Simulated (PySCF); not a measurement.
# Excited-state calculation, with input and output: C5H11AlN2

- system: C5H11AlN2 (AlMe2(nacnacH))
- method: TDDFT CAM-B3LYP/def2-SVPD, vertical, gas phase, core orbitals frozen in the response (PySCF 2.14.0)

The geometry comes from this level: PBE0-D3(BJ)/def2-SVP. It belongs to a series of runs on one base structure; here: chelate: acac to nacnacH.

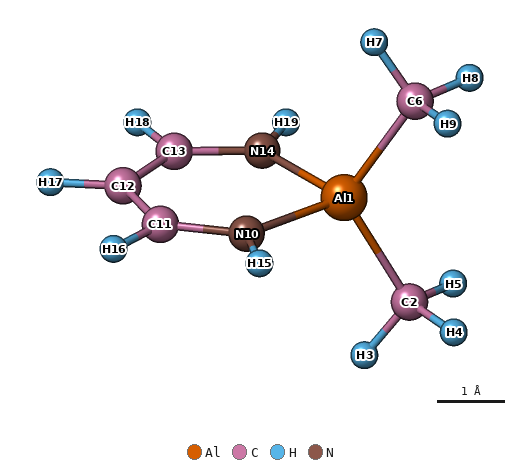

**Figure 1.** The structure (ball-and-stick view, seen at a tilt; atoms are numbered from 1 in the order of the input). Sticks mark near contacts.

Input file:
```
{"job": {"kind": "uv", "xc": "CAM-B3LYP", "basis": "def2-SVPD", "ip": false, "nstates": 15}, "charge": 0, "multiplicity": 1}
Al     0.638776    -0.010110     0.456462
C      0.488690    -0.051274     2.423052
H     -0.554684     0.041243     2.770397
H      1.063967     0.760980     2.901761
H      0.884953    -0.993452     2.842166
C      2.452675    -0.006377    -0.318691
H      2.443730    -0.102987    -1.417851
H      3.077466    -0.827176     0.075569
H      2.994262     0.927587    -0.083524
N     -0.444587     1.405090    -0.308751
C     -1.518351     1.257539    -1.059356
C     -2.075376     0.038477    -1.455179
C     -1.538646    -1.200492    -1.092647
N     -0.467149    -1.386570    -0.348479
H     -0.208375     2.378927    -0.141604
H     -2.023956     2.168727    -1.409380
H     -2.968509     0.054462    -2.078236
H     -2.060404    -2.093031    -1.466010
H     -0.247241    -2.368134    -0.205109
```

The first line tells a small driver script what to run in PySCF; the rest is the geometry in Å.

Launch command:
```bash
OMP_NUM_THREADS=1 python <driver script> task.json out
```

Log:
```
coarse grid: 16000 points
cycle   1  E = -548.5515026212  dE =  8.775e-01  |g| = 5.921e-01  |ddm| = 7.546e+00
cycle   2  E = -548.5545502674  dE = -3.048e-03  |g| = 6.165e-01  |ddm| = 1.548e+00
cycle   3  E = -548.6417841509  dE = -8.723e-02  |g| = 8.923e-02  |ddm| = 8.989e-01
cycle   4  E = -548.6432612882  dE = -1.477e-03  |g| = 4.453e-02  |ddm| = 1.671e-01
cycle   5  E = -548.6437335562  dE = -4.723e-04  |g| = 3.402e-03  |ddm| = 7.867e-02
cycle   6  E = -548.6437366199  dE = -3.064e-06  |g| = 1.622e-03  |ddm| = 1.447e-02
final grid: 149008 points
cycle   7  E = -548.7289158788  dE = -3.442e-05  |g| = 3.753e-03  |ddm| = 9.796e-02
cycle   8  E = -548.7289161027  dE = -2.238e-07  |g| = 3.868e-03  |ddm| = 1.376e-02
cycle   9  E = -548.7289193661  dE = -3.263e-06  |g| = 4.637e-04  |ddm| = 5.579e-03
cycle  10  E = -548.7289194064  dE = -4.037e-08  |g| = 2.694e-04  |ddm| = 1.021e-03
cycle  11  E = -548.7289194237  dE = -1.723e-08  |g| = 3.382e-05  |ddm| = 5.140e-04
cycle  12  E = -548.7289194240  dE = -3.333e-10  |g| = 1.003e-05  |ddm| = 1.174e-04
```

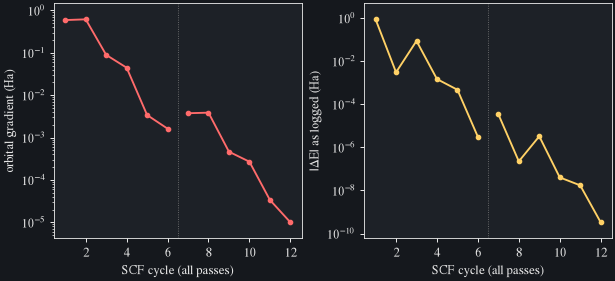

**Figure 2.** Convergence of the self-consistent field: orbital gradient and size of the energy change against the SCF cycle. The dotted line marks the change from a coarse to the final integration grid. The first 6 cycles use a coarse grid, the final grid takes over at cycle 7, and the field converges after 12 cycles in all.

```
converged SCF energy = -548.7289194240

Static polarisability (au): isotropic 101.968, principal 83.889 106.918 115.096

Singlet excitations
state   eV       nm        f      main configurations
  1   4.1132    301.4   0.11325   H->L 0.98
  2   5.4098    229.2   0.00435   H->L+1 0.90
  3   5.5340    224.0   0.08390   H-1->L 0.99
  4   6.1459    201.7   0.00002   H-2->L 0.84, H->L+3 0.10
  5   6.2085    199.7   0.06977   H->L+2 0.59, H-1->L+1 0.25
  6   6.2323    198.9   0.00564   H-3->L 0.88
  7   6.2481    198.4   0.00003   H->L+3 0.82, H-2->L 0.11
  8   6.8576    180.8   0.00007   H-1->L+1 0.49, H->L+2 0.17, H->L+7 0.10
  9   6.9370    178.7   0.00042   H->L+6 0.77, H-1->L+3 0.12
 10   6.9795    177.6   0.19430   H->L+4 0.76, H-2->L+1 0.10
 11   7.0028    177.0   0.00663   H->L+5 0.76, H->L+7 0.11
 12   7.2418    171.2   0.00415   H->L+7 0.55, H-1->L+1 0.17, H-1->L+2 0.13
 13   7.5040    165.2   0.00586   H->L+8 0.36, H-2->L+1 0.27, H-4->L 0.14
 14   7.6391    162.3   0.00101   H-1->L+3 0.25, H-1->L+6 0.16, H-2->L+1 0.14
 15   7.6516    162.0   0.00188   H-2->L+1 0.20, H-1->L+3 0.18, H->L+8 0.13

Triplet excitations (Tamm-Dancoff, eV): 2.6648 5.2132 5.3202 5.5318
```

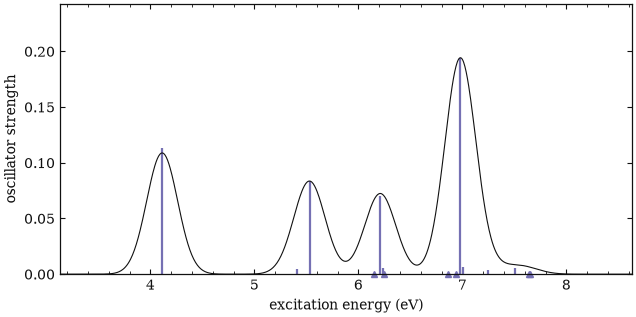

**Figure 3.** Computed excitations as sticks (degenerate states added up, dark ones marked on the axis), with a Gaussian envelope of 0.35 eV full width at half maximum, scaled to the tallest. Of the 15 states the lowest lies at 4.11 eV (f = 0.113); the strongest line is at 6.98 eV, or 178 nm (f = 0.194).

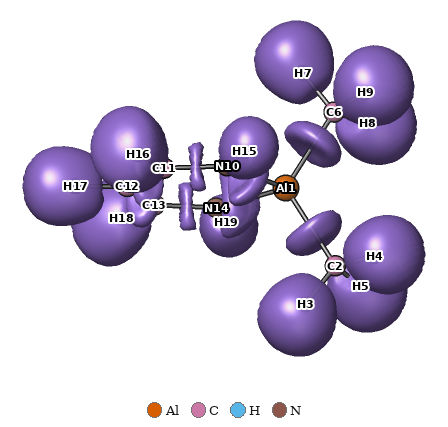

**Figure 4.** Isosurface of the ELF at 0.85 (purple), seen at a tilt. Core shells and regions of very low density are left out.

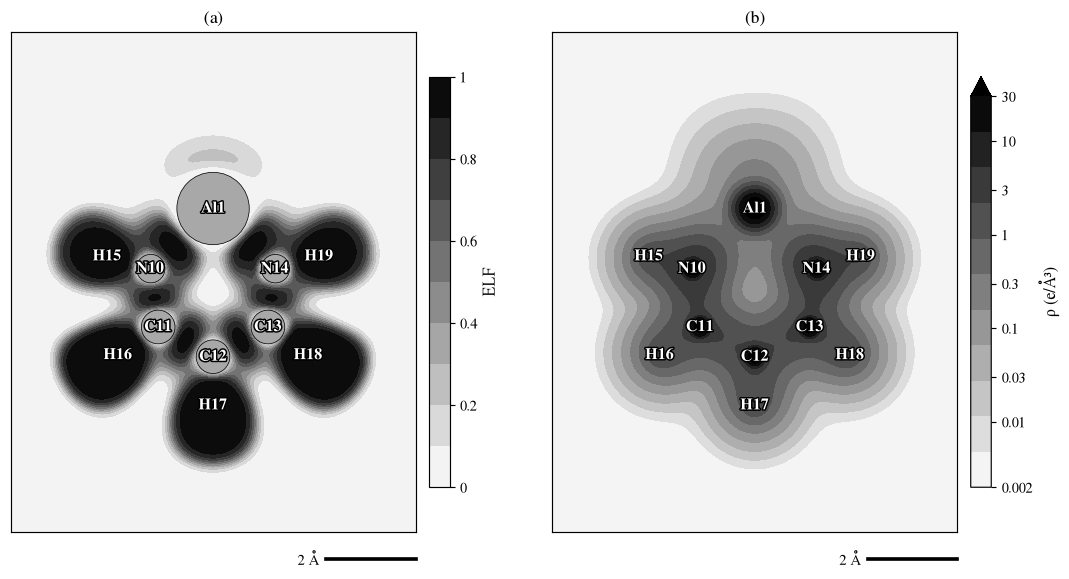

**Figure 5.** (a) ELF; (b) electron density on the plane of atoms C13, N14 and H19. Grey discs, where drawn, cover atomic cores. The section cuts through Al, N, C and H sites. C–C (1.40 Å): ρ is about 2.1 e/Å³ halfway; the ELF peaks at about 0.95 between the atoms (a covalent bond). Al–N (1.94 Å): ρ is about 0.62 e/Å³ halfway; the ELF peaks at about 0.95 in the valence shell of N, 0.7 Å from its nucleus, and is about 0.75 at the midpoint. C–H (1.09 Å): ρ is about 1.9 e/Å³ halfway; the ELF climbs to about 1 towards the hydrogen (a covalent bond by its length).

Summary:

| quantity | value |
| --- | --- |
| outcome | converged |
| total energy | −548.728919 hartree |
| HOMO | −7.34 eV |
| LUMO | −0.39 eV |
| dipole moment | 3.14 D |
| mean polarisability | 101.97 a.u. |
| lowest singlet excitation | 4.11 eV |
| hardware | 1 CPU thread, shared host |
| wall time | 91 s |
| peak memory | 1.2 GiB |

Hardware: one thread of AMD EPYC 7R43. The machine was shared with other jobs.
